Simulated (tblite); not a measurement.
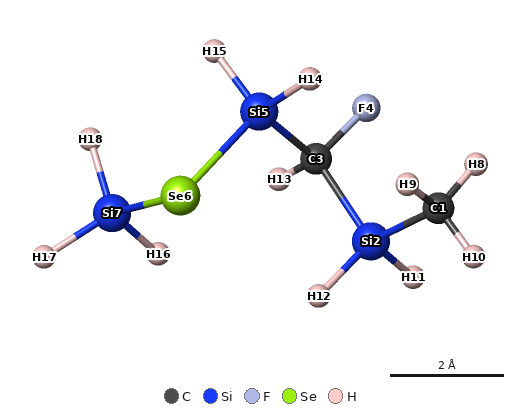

This is the input geometry for a relaxation of C2H11FSeSi3. Style: ball-and-stick. Shown at a tilt.

Level of theory: tblite 0.8.0, GFN2-xTB geometry optimisation, gas phase.

```xyz
18

C    -2.8357    0.3391   -0.1562
Si   -1.3418   -0.3963   -0.9813
C    -0.1551   -1.0971    0.3148
F    -0.8215   -2.0425    1.0529
Si    0.4587    0.2572    1.4537
Se    1.4419    1.9535    0.2702
Si    3.1357    0.5864   -0.4206
H    -3.3229   -0.4151    0.4933
H    -2.5382    1.2096    0.4630
H    -3.5625    0.6738   -0.9316
H    -1.7677   -1.4926   -1.8620
H    -0.6568    0.6218   -1.7706
H     0.6911   -1.5645   -0.1934
H    -0.6640    0.8030    2.2131
H     1.4303   -0.3046    2.3897
H     2.6081   -0.4015   -1.3607
H     4.1745    1.3904   -1.0748
H     3.7172   -0.1143    0.7421
```

Where does the relaxation end?

After 128 geometry steps the energy has fallen by 0.234 eV. The atom that moves furthest after the best rigid fit is H16 (0.62 Å). Largest moves by element: H 0.62 Å, Se 0.33 Å, Si 0.26 Å, C 0.21 Å, F 0.14 Å. Near-neighbour distances that change, for instance: C3–Si5 1.873 → 1.914 Å, Si2–C3 1.892 → 1.931 Å, C1–Si2 1.858 → 1.892 Å, C1–H10 1.114 → 1.086 Å. Among the angles between lasting bonds that change: Si5–Se6–Si7 91.8° → 102.1°, Si2–C3–Si5 110.8° → 118.0°, F4–C3–H13 109.4° → 104.7°.

Final geometry:

```xyz
18

C    -2.7226    0.4910   -0.2572
Si   -1.3531   -0.5658   -1.0241
C    -0.1751   -1.1520    0.3896
F    -0.8211   -2.1791    1.0884
Si    0.3897    0.1419    1.6815
Se    1.4714    1.8334    0.5770
Si    3.1053    0.7040   -0.5478
H    -3.1963   -0.0209    0.5766
H    -2.3258    1.4338    0.1111
H    -3.4941    0.7210   -0.9858
H    -1.8782   -1.7844   -1.6454
H    -0.5367    0.1951   -1.9756
H     0.7069   -1.6290   -0.0542
H    -0.7401    0.7852    2.3391
H     1.3156   -0.4580    2.6426
H     2.5114    0.0871   -1.7308
H     4.0886    1.7196   -0.8889
H     3.6455   -0.3168    0.3456
```

The end point in the same view:

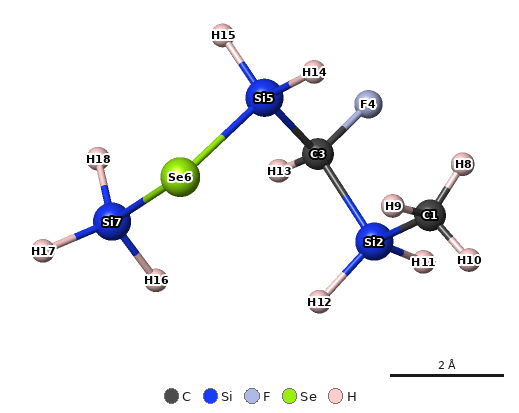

The GFN2-xTB geometry optimisation behind this (18 atoms in its input) took 3.8 s of wall time on one thread of Intel Xeon at 2.7 GHz, with a peak memory of 0.18 GiB. The host was shared with other jobs, which can slow a run.
